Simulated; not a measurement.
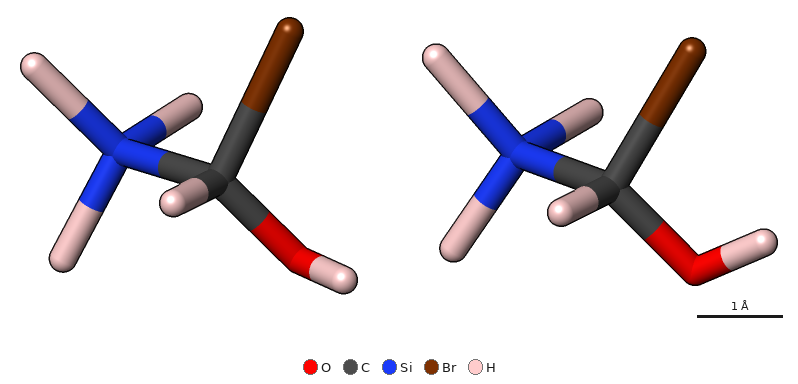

Two geometries of CH₅BrOSi, drawn at one scale. One is the start of a relaxation, the other its converged end. A stick model, seen from a free direction.

Computed with RKS PBE0/def2-mTZVP. (no spin polarisation; force threshold 0.015 eV/Å; at most 40 steps)

> Which one is relaxed?

The left one is the relaxed one. The run was meant to prepare an end point of a later path (torsion) calculation, from a guessed geometry; whether the relaxed structure still is that end point isn't judged here. The largest move after the best rigid fit is that of an H atom, 0.51 Å. Largest moves by element: H 0.51 Å, Br 0.24 Å, O 0.21 Å, C 0.11 Å, Si 0.07 Å. Among the contacts that change: Br–C 1.927 → 2.015 Å, H–Si 1.557 → 1.482 Å, C–Si 1.837 → 1.905 Å, H–O 1.030 → 0.966 Å. Among the angles between lasting bonds that change: C–O–H 103.3° → 109.7°, O–C–Si 116.5° → 110.1°, H–Si–H 105.6° → 111.2°. Among other motions, groups turn about C–O by about 45°. The energy falls by 48.8 kJ/mol in 8 accepted moves (9 points after the start). The largest force component goes from 2.5 to 0.0088 eV/Å. The line search rejected the trial step at point 5 of the run, counted from 0.

Time and hardware: the PBE0/def2-mTZVP relaxation behind this (9 atoms in its input) took 42 s of wall time on 2 threads of Arm Neoverse V2, with a peak memory of 0.27 GiB. Launch command: `dft run input.yaml --threads 2 --pin off --max-ram 3072MiB --backend cpu --events-out ev --progress --plain --runs-dir out`. The host was shared, and the program was a development build.
